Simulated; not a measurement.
A series of calculations on CH4O and related structures

**1. Relaxation**

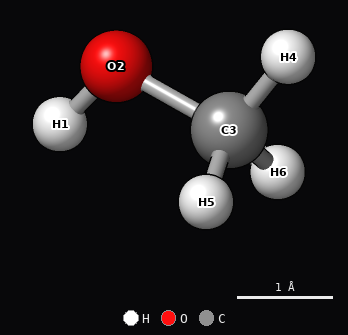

This is the input geometry for a relaxation of CH$_{4}$O. The picture is a ball-and-stick view, seen at a tilt.



These are results of an electronic-structure code, RKS PBE0-D4/def2-TZVP, not measurements.

The input:
```yaml
crystal:
  periodic: [false, false, false]
  atoms:
    - {symbol: H, position_ang: [-1.246209, 1.410089, -0.998269]}
    - {symbol: O, position_ang: [-0.966962, 1.167440, -0.109252]}
    - {symbol: C, position_ang: [0.366941, 1.625729, 0.162564]}
    - {symbol: H, position_ang: [0.571573, 1.346843, 1.193074]}
    - {symbol: H, position_ang: [1.083464, 1.137187, -0.499360]}
    - {symbol: H, position_ang: [0.404707, 2.709974, 0.048241]}
basis:
  gaussian: {orbitals: def2-TZVP}
hamiltonian: {xc: pbe0, dispersion: d4}
relax: {f_tol: 0.005, max_steps: 200}
```

**Predict the outcome.**

The largest moves after the best rigid fit, 0.035 Å, are those of H1 and C3. Largest moves by element: H 0.035 Å, C 0.035 Å, O 0.017 Å. Near-neighbour distances that change, for instance: O2–C3 1.436 → 1.409 Å, C3–H5 1.091 → 1.097 Å. Among the angles between lasting bonds that change: O2–C3–H6 109.2° → 112.4°, H1–O2–C3 111.3° → 108.5°, H5–C3–H6 111.0° → 108.6°. After 4 geometry steps the energy has fallen by 0.75 kcal/mol. The largest force component goes from 1.3 to 0.0019 eV/Å. The run took about 7 core-seconds on a shared host.

Final geometry:

```xyz
6

H    -1.2129    1.3988   -0.9965
O    -0.9777    1.1688   -0.0955
C     0.3331    1.6212    0.1539
H     0.5745    1.3506    1.1823
H     1.0715    1.1476   -0.5051
H     0.4249    2.7103    0.0579
```

**2. Relaxation**

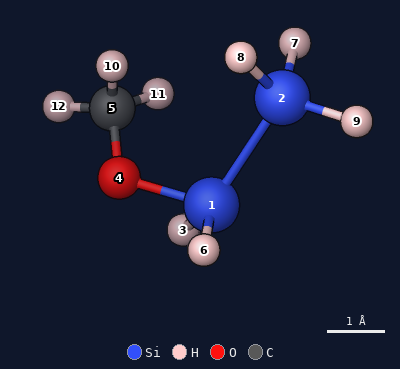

This is the input geometry for a relaxation of CH₈OSi₂ (started from a transition state, displaced along its imaginary mode). Style: ball-and-stick. Shown at a tilt.

Level of theory: RKS PBE0-D4/def2-TZVP.

Input
```yaml
crystal:
  periodic: [false, false, false]
  atoms:
    - {symbol: Si, position_ang: [-1.328574, -0.248378, 0.235600]}
    - {symbol: Si, position_ang: [0.433159, -1.821131, -0.163064]}
    - {symbol: H, position_ang: [-1.871365, 0.899671, -0.518424]}
    - {symbol: O, position_ang: [-0.662239, 1.343521, 0.593830]}
    - {symbol: C, position_ang: [0.471151, 1.696966, -0.113115]}
    - {symbol: H, position_ang: [-1.900985, -0.763122, 1.545533]}
    - {symbol: H, position_ang: [1.179571, -1.483737, -1.396666]}
    - {symbol: H, position_ang: [1.406739, -1.822612, 0.977914]}
    - {symbol: H, position_ang: [-0.108279, -3.199472, -0.288150]}
    - {symbol: H, position_ang: [1.318254, 1.234836, 0.397957]}
    - {symbol: H, position_ang: [0.489475, 1.377710, -1.176319]}
    - {symbol: H, position_ang: [0.573191, 2.785747, -0.094894]}
basis:
  gaussian: {orbitals: def2-TZVP}
hamiltonian: {xc: pbe0, dispersion: d4}
relax: {f_tol: 0.005, max_steps: 200}
```

Q: Predict the outcome.

A: After 19 accepted moves (22 points after the start) the energy has fallen by 2.140 eV. The largest force component goes from 2 to 0.0019 eV/Å. The line search rejected the trial steps at points 10, 19, 21 of the run, counted from 0. The forces were under the threshold at step 20 (counted from 0), but the run went on from there. The largest move after the best rigid fit is that of H3, 0.98 Å. Largest moves by element: H 0.98 Å, O 0.34 Å, Si 0.25 Å, C 0.23 Å. Some distances before and after: Si1–O4 1.763 → 1.647 Å, Si1–Si2 2.395 → 2.350 Å, Si1–H6 1.519 → 1.484 Å, O4–C5 1.382 → 1.408 Å. Bond angles that change, for instance: H3–Si1–O4 62.7° → 110.3°, Si2–Si1–H3 134.1° → 108.3°, H3–Si1–H6 124.4° → 109.1°. Among other motions, groups turn about Si1–O4 by about 30°. The run took about 4 core-minutes on a shared host.

Step by step:

```
step  E − E(0), eV  largest force component, eV/Å      note
   0        0.0000                         1.9600          
   1       -0.8929                         2.4770          
   2       -1.5818                         1.5460          
   3       -1.9243                         0.8145          
   4       -2.0715                         0.3512          
   5       -2.1186                         0.3018          
   6       -2.1287                         0.0578          
   7       -2.1297                         0.2550          
   8       -2.1336                         0.0567          
   9       -2.1365                         0.0151          
  10       -2.1203                         0.5411  rejected
  11       -2.1380                         0.0092          
  12       -2.1385                         0.1214          
  13       -2.1388                         0.0728          
  14       -2.1397                         0.0555          
  15       -2.1401                         0.0150          
  16       -2.1403                         0.0317          
  17       -2.1404                         0.0234          
  18       -2.1404                         0.0063          
  19       -2.1404                         0.0096  rejected
  20       -2.1404                         0.0042          
  21       -2.1404                         0.0128  rejected
  22       -2.1404                         0.0019
```

The structure at the end:

```xyz
12

Si   -1.1083   -0.1753    0.3413
Si    0.4288   -1.9109   -0.0445
H    -1.9393   -0.0025   -0.8886
O    -0.3740    1.2444    0.7405
C     0.4973    1.9211   -0.1343
H    -1.9948   -0.5102    1.4834
H     1.3250   -1.5929   -1.1909
H     1.2748   -2.1601    1.1541
H    -0.3160   -3.1585   -0.3711
H     1.3884    1.3235   -0.3602
H     0.0020    2.1756   -1.0788
H     0.8162    2.8456    0.3494
```

After the run, drawn alike:

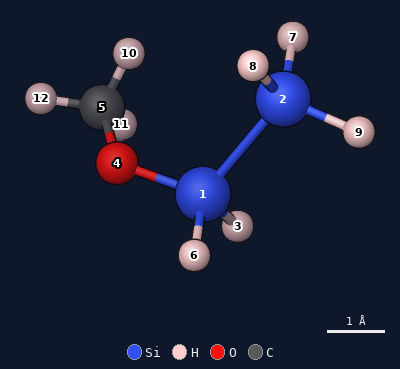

**3. Reaction**

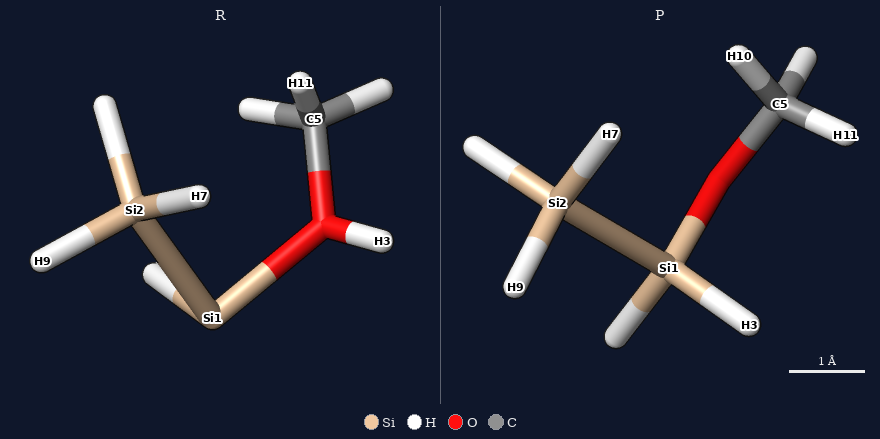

Reactant (R) and product (P) of one elementary step of CH8OSi2. Style: stick. Shown from a free direction.

Stationary points at PBE0-D4/def2-TZVP, single-point energies with CCSD(T)/CBS (def2-TZVPP where no basis is named). The energies are electronic, without zero-point or thermal terms, and both ends are the minima reached downhill from the saddle, with any fragments still in contact. CCSD(T)/CBS stands for a frozen-core estimate: MP2 correlation extrapolated from def2-TZVPP and def2-QZVPP, CCSD(T) minus MP2 from the smaller set.

R:
```xyz
12

Si   -1.6547   -0.6376    0.3503
Si    0.3127   -1.8347   -0.2786
H    -1.2421    1.3869   -1.0352
O    -0.9618    1.1684   -0.1403
C     0.3748    1.6280    0.1154
H    -1.1627   -0.3953    1.7694
H     0.5291   -1.7910   -1.7604
H     1.6341   -1.4587    0.3203
H     0.0849   -3.2693    0.0703
H     0.5807    1.3776    1.1529
H     1.0875    1.1174   -0.5340
H     0.4174    2.7083   -0.0299
```

P:
```xyz
12

Si   -1.1081   -0.1777    0.3407
Si    0.4334   -1.9099   -0.0424
H    -1.9386   -0.0080   -0.8900
O    -0.3775    1.2442    0.7390
C     0.4928    1.9222   -0.1358
H    -1.9946   -0.5136    1.4825
H     1.3297   -1.5908   -1.1885
H     1.2791   -2.1559    1.1570
H    -0.3082   -3.1596   -0.3684
H     1.3855    1.3265   -0.3604
H    -0.0024    2.1746   -1.0809
H     0.8091    2.8479    0.3473
```

Predict the saddle point between them and the barrier.

Answer. From R over the saddle to P, a bond forms: Si1–H3 (2.49 → 1.63 → 1.49 Å). A bond breaks: H3–O4 (0.96 → 1.26 → 2.58 Å). Bonds that stay but change much: Si1–O4 (2.00 → 1.88 → 1.65 Å). The saddle has one imaginary mode, 1517i cm⁻¹. With CCSD(T)/CBS the barrier is 23.4 kcal/mol from R and 76.4 kcal/mol from P, and P lies 53.0 kcal/mol below R.

Saddle geometry:

```xyz
12

Si   -1.4105   -0.4133    0.1958
Si    0.4431   -1.8220   -0.1414
H    -1.6761    1.0845   -0.3853
O    -0.7775    1.3409    0.4622
C     0.4562    1.7019   -0.1385
H    -1.8719   -0.7700    1.5766
H     1.1768   -1.4824   -1.3917
H     1.4264   -1.8324    0.9800
H    -0.1053   -3.1996   -0.2880
H     1.2751    1.2282    0.4102
H     0.4996    1.3777   -1.1851
H     0.5641    2.7865   -0.0946
```

The saddle point in the same view, with dashed sticks for the bonds that form or break:

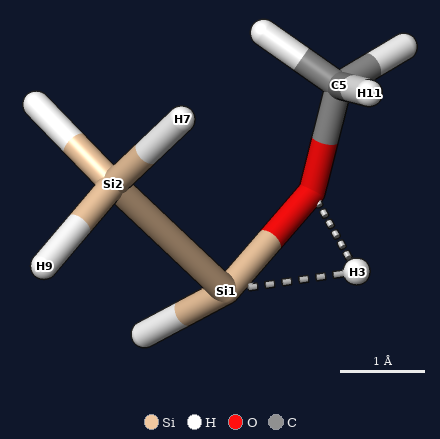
